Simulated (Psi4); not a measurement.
# P2H4 (SMILES PP): M06-2X/aug-cc-pVDZ

What is the vertical ionisation energy of P2H4 at M06-2X/aug-cc-pVDZ? 

The results are computed with Psi4 1.11.

### Step 1. The system as given

P2H4: 6 atoms, total charge 0, spin state singlet. SMILES: `PP`. The coordinates come from a PBE0-D4/def2-TZVP relaxation. This is one conformer, not always the lowest.

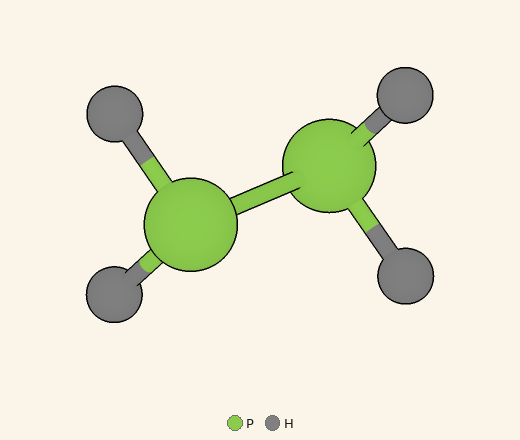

Viewed from a chosen angle; phosphorus green, hydrogen grey.

### Step 2. Energy and gradient at M06-2X/aug-cc-pVDZ

job.py

```python
import psi4

psi4.set_memory(1600000000)
psi4.set_num_threads(1)
psi4.core.set_output_file('output.dat', False)

molecule = psi4.geometry("""
P
P 1 2.227162
H 1 1.422006 2 93.57565
H 1 1.422008 3 91.9723 2 -93.7511
H 2 1.421958 1 93.61866 3 179.63744
H 2 1.421962 5 91.97716 1 93.70862
symmetry c1
""")

options = {'basis': 'aug-cc-pVDZ', 'puream': True, 'e_convergence': 1e-09, 'd_convergence': 1e-08, 'scf_type': 'pk', 'dft_radial_points': 99, 'dft_spherical_points': 590}
psi4.set_options(options)

E, wfn = psi4.gradient("m06-2x", molecule=molecule, return_wfn=True)
psi4.oeprop(wfn, "QUADRUPOLE", "DIPOLE", "LOWDIN_CHARGES", title="M06-2X")
print('gradient / Eh bohr^-1')
print(E.np.round(6))
print(f'energy = {wfn.energy():.10f} Eh')
```

Started as:

```sh
$ python job.py
```

output.dat (excerpt; [...] marks lines left out):

```text
[...]
  Running in c1 symmetry.
[...]
  Nuclear repulsion =   88.619057487610107
[...]
  Multiplicity = 1
[...]
  Nalpha       = 17
  Nbeta        = 17
[...]
    Number of basis functions: 90
[...]
   @RKS iter   1:  -685.00288896482323   -2.82154e-01   2.56463e-03 DIIS/ADIIS
[...]
   @RKS iter  10:  -685.04241382250643   -1.13687e-13   2.45102e-09 DIIS
[...]
    Orbital Energies [Eh]
    ---------------------
    Doubly Occupied:
       1A    -78.060753     2A    -78.060748     3A     -6.864582
       4A     -6.864492     5A     -4.977360     6A     -4.977165
       7A     -4.977153     8A     -4.977142     9A     -4.974756
      10A     -4.974712    11A     -0.768811    12A     -0.662875
      13A     -0.470640    14A     -0.418303    15A     -0.390133
      16A     -0.382699    17A     -0.288657
[...]
  @RKS Final Energy:  -685.04241382250643
   => Energetics <=
    Nuclear Repulsion Energy =             88.6190574876101067
    One-Electron Energy =               -1122.7570525606106457
    Two-Electron Energy =                 371.8052992933903056
    DFT Exchange-Correlation Energy =     -22.7097180428960606
    Empirical Dispersion Energy =           0.0000000000000000
    VV10 Nonlocal Energy =                  0.0000000000000000
    Total Energy =                       -685.0424138225063189
[...]
  -Total Gradient:
     Atom            X                  Y                   Z
    ------   -----------------  -----------------  -----------------
       1        0.002496411238     0.002400039569     0.006306512637
       2       -0.002530254434    -0.002411974598    -0.006302223938
       3        0.000272610891    -0.002859592939     0.000183461162
       4       -0.002846465547     0.000387737994     0.000182277325
       5       -0.000255062495     0.002881192719    -0.000183128464
       6        0.002862323767    -0.000396980593    -0.000186918490
[...]
 Multipole Moments:
 ------------------------------------------------------------------------------------
     Multipole            Electronic (a.u.)      Nuclear  (a.u.)        Total (a.u.)
 ------------------------------------------------------------------------------------
 L = 1.  Multiply by 2.5417464519 to convert [e a0] to [Debye]
 Dipole X            :          0.0069403           -0.0078328           -0.0008925
 Dipole Y            :         -0.0075062            0.0083885            0.0008823
 Dipole Z            :          0.0000510           -0.0000353            0.0000157
 Magnitude           :                                                    0.0012551
 L = 2.  Multiply by 1.3450342976 to convert [e a0^2] to [Debye ang]
 Quadrupole XX       :        -35.8044714           14.3599745          -21.4444969
 Quadrupole XY       :         -0.3863611           -0.5539018           -0.9402629
[...]
```

Standard output:

```text
gradient / Eh bohr^-1
[[ 0.002496  0.0024    0.006307]
 [-0.00253  -0.002412 -0.006302]
 [ 0.000273 -0.00286   0.000183]
 [-0.002846  0.000388  0.000182]
 [-0.000255  0.002881 -0.000183]
 [ 0.002862 -0.000397 -0.000187]]
energy = -685.0424138225 Eh
```

It took 58 s on 1 thread of Intel Xeon Platinum 8223CL at 3.00GHz (Skylake/Cascade Lake), shared host; peak memory 0.98 GiB.

### Step 3. The doublet cation: a single-point energy at UM06-2X/aug-cc-pVDZ

h4p2.xyz

```xyz
6
H4P2
P      0.365100    -1.048800    -0.082300
P     -0.365200     1.049100     0.078100
H     -0.497000    -1.521600     0.945000
H     -0.572100    -1.392900    -1.094900
H      0.502800     1.524600    -0.942900
H      0.566400     1.389600     1.097000
```

run_ase.py

```python
import numpy as np
from ase.calculators.psi4 import Psi4
from ase.io import read

mol = read('h4p2.xyz')
calc = Psi4(atoms=mol, method='m06-2x', basis='aug-cc-pVDZ', memory='1600MB', num_threads=1, charge=1, multiplicity=2, label='calc', reference='uks')
calc.psi4.set_options({'puream': True, 'e_convergence': 1e-09, 'd_convergence': 1e-08, 'scf_type': 'pk', 'dft_radial_points': 99, 'dft_spherical_points': 590, 'maxiter': 100})
mol.calc = calc

print(f'energy: {mol.get_potential_energy():.6f} eV')
```

Started as:

```sh
$ python run_ase.py
```

calc.dat (excerpt; [...] marks lines left out):

```text
[...]
  Running in c1 symmetry.
[...]
  Nuclear repulsion =   88.619053933149516
[...]
  Multiplicity = 2
[...]
  Nalpha       = 17
  Nbeta        = 16
[...]
    Number of basis functions: 90
[...]
   @UKS iter   1:  -684.68853976666855    3.21948e-02   1.44799e-03 DIIS/ADIIS
[...]
   @UKS iter  12:  -684.70539870207847   -9.20863e-12   4.40271e-09 DIIS
[...]
   @S^2 Observed:                7.624365990E-01
[...]
    Orbital Energies [Eh]
    ---------------------
    Alpha Occupied:
       1A    -78.334840     2A    -78.334840     3A     -7.134988
       4A     -7.134897     5A     -5.252522     6A     -5.252324
       7A     -5.246222     8A     -5.246198     9A     -5.245655
      10A     -5.245602    11A     -1.019529    12A     -0.913672
      13A     -0.705762    14A     -0.652306    15A     -0.640644
      16A     -0.632735    17A     -0.558668
    Alpha Virtual:
      18A     -0.212851    19A     -0.172205    20A     -0.171224
      21A     -0.154176    22A     -0.121802    23A     -0.106283
      24A     -0.096857    25A     -0.095012    26A     -0.070138
[...]
  @UKS Final Energy:  -684.70539870207847
   => Energetics <=
    Nuclear Repulsion Energy =             88.6190539331495160
    One-Electron Energy =               -1113.9846275663198867
    Two-Electron Energy =                 363.2163216059698243
    DFT Exchange-Correlation Energy =     -22.5561466748778443
    Empirical Dispersion Energy =           0.0000000000000000
    VV10 Nonlocal Energy =                  0.0000000000000000
    Total Energy =                       -684.7053987020784689
[...]
 Multipole Moments:
 ------------------------------------------------------------------------------------
     Multipole            Electronic (a.u.)      Nuclear  (a.u.)        Total (a.u.)
 ------------------------------------------------------------------------------------
 L = 1.  Multiply by 2.5417464519 to convert [e a0] to [Debye]
 Dipole X            :         -0.0002531            0.0002725            0.0000193
 Dipole Y            :          0.0007799           -0.0008175           -0.0000376
 Dipole Z            :         -0.0102141            0.0114446            0.0012305
 Magnitude           :                                                    0.0012312
[...]
```

Standard output:

```text
energy: -18631.782917 eV
```

Wall time 59 s (1 thread of Intel Xeon Platinum 8223CL at 3.00GHz (Skylake/Cascade Lake), shared host); peak memory 1 GiB.

### Step 4. Summary of results

Level: M06-2X/aug-cc-pVDZ.

| quantity | value |
| --- | --- |
| singlet P2H4: total energy | -685.04241 Eh |
| singlet P2H4: dipole moment | 0.00 D |
| singlet P2H4: HOMO energy | -7.85 eV |
| singlet P2H4: LUMO energy | -0.22 eV |
| singlet P2H4: HOMO–LUMO gap | 7.64 eV |
| singlet P2H4: largest force on an atom | 0.371 eV/Å |
| doublet cation: total energy | -684.70540 Eh |
| doublet cation: HOMO energy (highest over α and β) | -15.20 eV |
| doublet cation: LUMO energy (lowest over α and β) | -10.43 eV |
| doublet cation: ⟨S²⟩ | 0.762 |
| vertical ionisation energy (to the doublet cation) | 9.171 eV |

In words: Removing an electron at fixed nuclei costs 9.17 eV (211 kcal/mol). The largest force (singlet P2H4) is 0.37 eV/Å: the shape isn't a stationary point for this species at this level. −ε(HOMO) before ionisation, 7.85 eV, is 1.32 eV below this ionisation energy.
